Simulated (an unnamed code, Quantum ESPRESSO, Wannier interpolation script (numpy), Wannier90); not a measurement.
# Do two codes agree on the Hall response of free-standing square V monolayer, spacing 2.841 A?, part 2 of 2

Aim: run one cell of free-standing square V monolayer, spacing 2.841 A through two programs and see how far the Hall conductivities agree.

unnamed code, and Quantum ESPRESSO with Wannier90; PBEsol, plane waves, spinors with spin–orbit coupling; Wannier interpolation.

So far. Step 4 (Sums over the zone): On the meshes from coarse to fine the spin Hall component z:xy at 300 K reads -0.006, -0.005 and -0.006 (hbar/e) e²/h. The value is small, and the last step changes it by about 0.001. Step 5 (The state with spin–orbit coupling, Quantum ESPRESSO): The run ends ferromagnetic, in the typed pattern.

### 8. Wannier90

Level of this step: PBEsol plane-wave DFT on spinors with spin-orbit coupling, PseudoDojo norm-conserving fully relativistic potentials; Wannier functions (Wannier90).

The subspace is chosen for smoothness across the zone with the frozen states kept; with no localisation steps the functions are the projections of the trial orbitals on that subspace.

Input file w.win:

```
num_wann = 18
num_bands = 81
exclude_bands = 1-8
dis_win_max = 24.99
dis_froz_max = 1.52
dis_num_iter = 100
dis_conv_tol = 1e-7
dis_mix_ratio = 0.8
num_iter = 0
conv_tol = 1e-6
conv_window = 4
num_print_cycles = 50
guiding_centres = true
spinors = true
spn_formatted = true
write_u_matrices = true
begin projections
f=0.000000,0.000000,0.500000:s;p;d
end projections
begin unit_cell_cart
ang
 2.84100000 0.00000000 0.00000000
 0.00000000 2.84100000 0.00000000
 0.00000000 0.00000000 14.00000000
end unit_cell_cart
begin atoms_frac
V 0.00000000 0.00000000 0.50000000
end atoms_frac
mp_grid = 5 5 1
begin kpoints
 0.0000000000 0.0000000000 0.0000000000
 0.0000000000 0.2000000000 0.0000000000
 0.0000000000 0.4000000000 0.0000000000
 ... (the rest of the uniform mesh)
end kpoints
```

Started as:

```sh
> OMP_NUM_THREADS=1 mpirun -n 2 wannier90.x w > wannier90.out
```

The program printed:

```text
[excerpt: banners, tables of k-points and intermediate centres left out]
                                    SYSTEM
                                    ------
                              Lattice Vectors (Ang)
                    a_1     2.841000   0.000000   0.000000
                    a_2     0.000000   2.841000   0.000000
                    a_3     0.000000   0.000000  14.000000
                   Unit Cell Volume:     112.99793  (Ang^3)
                        Reciprocal-Space Vectors (Ang^-1)
                    b_1     2.211610   0.000000   0.000000
[...]
 All done: wannier90 exiting
```

Read from the output:

```yaml
gauge_invariant_spread: 18.56 Å²
diagonal_spread: 2.37e-5 Å²
off_diagonal_spread: 11.69 Å²
total_spread: 30.25 Å²
```

Interpolated by postw90 (geninterp) along a path through the zone, the model misses the run's bands near the Fermi energy by 33 meV r.m.s. (247 meV at most).

### 9. Interpolation on dense meshes

The same sums are made on Wannier90's model.

A script takes Wannier90's subspace and gauge as they are, with no iterations of its own, and reads the exact spin matrices. Pairs of states closer than 0.02 eV are damped in the spin and orbital sums (the key broadening serves the optics alone). Meshes are rounded to multiples of the Wannier mesh, and the results are averaged over the point group, which imposes its zeros and equalities. The cell holds 14.0 Å along the normal, vacuum included. Logs give S/cm of that cell; tables and results give the sheet's conductance, and components with a current or field along the normal have no meaning. The axis is that of the majority spin, which the programs print as a positive magnetization.

Input file berry.in:

```
seed = w
model = wannier90
reduce_mesh = true
fermi_energy = -1.48144
temperature = 300
threads = 2
electrons = 5
moments = 0.000 -0.000 2.633
meshes = 60 60 1  125 125 1  185 185 1
outer_window = -6.18 24.99
frozen_window = -6.18 1.52
broadening = 0.05
plane = -0.5 -0.5 -0.0  1 0 0  0 1 0
plane_points = 61
node_window = 0.2
node_mesh = 14
```

Started as:

```sh
> python berry.py berry.in
```

The program printed:

```text
Wannier interpolation of Berry-phase quantities

 bands 81, functions 18, k-points 25 (5 5 1), neighbours 6
 states in the outer window: 72 to 80; frozen: 10 to 13
 subspace: Omega_I = 18.5649 A^2 [...]; least singular value of the projections 1.90e-01; [...]; share on the trial orbitals 0.9746
 total spread 30.2515 A^2
   n      centre (A)                     spread (A^2)
   1    0.0000    0.0000    7.0000     2.3355
   2    0.0000    0.0000    7.0000     2.3922
   3    0.0000    0.0000    7.0000     3.3788
   4    0.0000    0.0000    7.0000     2.8545
   5    0.0000    0.0000    7.0000     2.5950
   6    0.0000    0.0000    7.0000     2.7120
[...]
sums are averaged over 16 operations of the point group (8 with time reversal)
 Fermi level of the model for 5 electrons at 300 K: -1.5324 eV (-51 meV from the typed one)
 model ready after 1 s

 anomalous Hall conductivity at the Fermi level (S/cm)
   mesh            T = 0: yz          zx          xy    |  T: yz          zx          xy       seconds   points summed
   60   60    1          0.0         0.0       -15.1  |         0.0         0.0       -21.2       0.9      3600
  125  125    1          0.0         0.0       -18.7  |         0.0         0.0       -21.3       0.6      2275
  185  185    1          0.0         0.0       -18.1  |         0.0         0.0       -21.0       1.2      4750
 mesh 60 60 1: spin Hall z:xy x:yz y:zx      -4.5       0.0       7.6; orbital     772.5     -68.2     -11.2; Nernst   0.000   0.000   0.082
 mesh 125 125 1: spin Hall z:xy x:yz y:zx      -4.5       0.0       7.5; orbital     772.4     -68.2     -11.8; Nernst   0.000   0.000   0.103
 mesh 185 185 1: spin Hall z:xy x:yz y:zx      -4.3       0.0       7.3; orbital     772.6     -68.2     -11.5; Nernst   0.000   0.000   0.097
 largest part removed by the averaging on the shifted mesh 60 60 1 (noise of model and mesh): ahc 0, shc 2, ohc 1

 at the Fermi level, T = 300 K: states below 5.000, density of states 1.972 /eV a cell
 anomalous Nernst conductivity yz zx xy (A/(m K)):     0.000     0.000     0.097
 plasma energies xx yy zz (eV):    2.768    2.768    0.000
 spin moment of the model (muB):    0.000    0.000    3.323
 orbital moment about the atoms (muB):   0.0000   0.0000  -0.0440
 spin Hall conductivity ((hbar/e) S/cm); rows current, columns field
   x         0.0        0.0        0.0
             0.0        0.0        0.0
             0.0       -7.3        0.0
   y         0.0        0.0        0.0
             0.0        0.0        0.0
             7.3        0.0        0.0
   z         0.0       -4.3        0.0
             4.3        0.0        0.0
             0.0        0.0        0.0
 orbital (atom-centred) Hall conductivity ((hbar/e) S/cm); rows current, columns field
   x         0.0        0.0        0.0
             0.0        0.0      -68.2
             0.0       11.5        0.0
   y         0.0        0.0       68.2
             0.0        0.0        0.0
           -11.5        0.0        0.0
   z         0.0      772.6        0.0
          -772.6        0.0        0.0
             0.0        0.0        0.0
[...]
curvature map on 61 x 61 points: largest |Omega| x y z (A^2)        0.0        0.0       28.1

 touching points of neighbouring bands within 0.2 eV: 8 found (0 s; the search isn't exhaustive)
    k (fractional)              lower band  E-EF (eV)  Chern number
   0.2222   0.4511   0.0000        4      -0.156 line or unresolved
   0.4511   0.2222   0.0000        4      -0.156 line or unresolved
   0.2261  -0.4117   0.0000        4      -0.189 line or unresolved
  -0.4117   0.2261   0.0000        4      -0.189 line or unresolved
  -0.4817  -0.2207   0.0000        4      -0.143 line or unresolved
  -0.2207  -0.4817   0.0000        4      -0.143 line or unresolved
  -0.2580  -0.4932   0.0000        5      -0.079 line or unresolved
  -0.4932  -0.2580   0.0000        5      -0.079 line or unresolved

 done after 4 s
```

Wall time 4.4 s (2 threads); peak memory 0.13 GiB.

Counting electrons on the dense mesh moves the Fermi energy by -51 meV from the typed one; the mesh and smearing of the self-consistent run and the miss of the model all enter. All sums of the script use the moved value.

The model follows the run's bands within 1.5 eV of the Fermi energy to 33 meV r.m.s. and 247 meV at worst, inside the 50 and 400 meV that were set as limits.

On the meshes from coarse to fine the Hall conductance at 300 K reads -0.076, -0.077 and -0.076 e²/h. The value is small, and the last step changes it by about 0.001.

On the meshes from coarse to fine the spin Hall component z:xy at 300 K reads -0.016, -0.016 and -0.016 (hbar/e) e²/h. The value is small, and the last step changes it by about 7.2e-4.

### 10. The two chains compared

Potentials: norm-conserving in the unnamed code, norm-conserving in Quantum ESPRESSO (the same PseudoDojo files). Cutoffs 910 and 1156.5 eV, self-consistent meshes 7×7×1 and 7×7×1, smearing 0.05 and 0.05 eV.

| quantity | unnamed code | Quantum ESPRESSO |
| --- | --- | --- |
| Hall conductivity, xy (e²/h) | -0.087 | -0.076 |
| Nernst conductivity, xy (nA/K) | 0.098 | 0.136 |
| spin Hall conductivity ((hbar/e) e²/h) | -0.006 | -0.016 |
| miss along the path near the Fermi energy, r.m.s. (eV) | 0.02606 | 0.033 |

The runs together. Table of anomalous Hall conductivity by shift of the Fermi energy, zero at the neutral filling:

```csv
shift of the Fermi energy (eV),unnamed code (e²/h),Quantum ESPRESSO (e²/h)
-1.4,0.0720,0.0930
-1.2,0.433,0.535
-1.0,0.246,0.335
-0.8,0.174,0.185
-0.6,0.0440,0.074
-0.4,0.113,0.146
-0.2,-0.09,0.124
0.0,-0.0870,-0.0760
0.2,-0.368,-0.382
0.4,-0.493,-0.515
0.6,-0.503,-0.438
0.8,-0.24,-0.509
1.0,-0.098,-0.128
1.2,0.0910,-0.0900
1.4,-0.0620,-0.0780
```

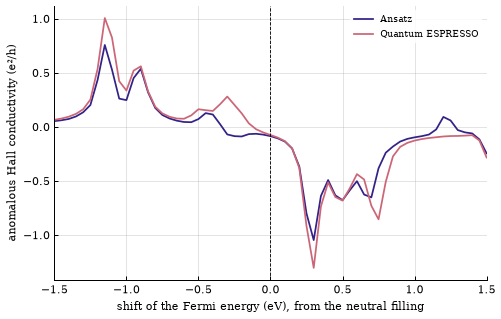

Anomalous Hall conductivity against shift of the Fermi energy.

### 11. Results

| Property | Result |
| --- | --- |
| Hall conductivity, xy, the unnamed code | -0.087 e²/h |
| Hall conductivity, xy, Quantum ESPRESSO | -0.076 e²/h |
| spin Hall conductivity, the unnamed code | -0.006 (hbar/e) e²/h |
| spin Hall conductivity, Quantum ESPRESSO | -0.016 (hbar/e) e²/h |

What this shows: The Hall conductivities, -0.087 and -0.076, differ by 13 % of the larger. At the Fermi energy the spin Hall values are small in both programs, -0.006 and -0.016. A shift of the Fermi energy by ±0.1 eV moves the largest component of the unnamed-code model between -0.137 and -0.065 e²/h, so doping, disorder or another functional can change it much. Over the scan the two curves (xy) lie furthest apart at a shift of 0.75 eV (-0.384 against -0.856), which is 36 % of the larger curve's peak. Both models are summed by one script on like meshes, so this tests the states and the Wannier functions, not the sum. The spin operators differ too: projected for the unnamed code, exact for Quantum ESPRESSO. The self-consistent runs give net moments of 3.32 and 3.32 μB a cell. In the results only the spin Hall component with the spin along the moments is given; where spin–orbit splittings are small, it also hangs on the damping of close pairs (0.02 eV here). Only the intrinsic part is computed; wherever there are carriers, scattering adds side-jump and skew parts of either sign. The typed magnetic state was kept; it was not shown to be the lowest, and a real sample may order otherwise. The atoms were not relaxed.

[Logs and program files are shortened in this print: banners, set-up blocks, solver, clock and traceback lines can be left out without a mark of their own.]

[Logs are printed without paths, hosts, clocks, repeated set-up lines and the standing remarks that a program may print on its own settings, such as how far it seeks lower states.]

[Hosts, paths, dates, database ids (printed as entryN), source tags and the programs' standing remarks are cut or masked in the printed files.]

[Where a cell is said to come from a database of computed structures, the database is the Materials Project.]

[Lattice constants of own cells that a recipe calls measured were typed without a cited source.]

[This study's Quantum ESPRESSO runs used version 7.5.]
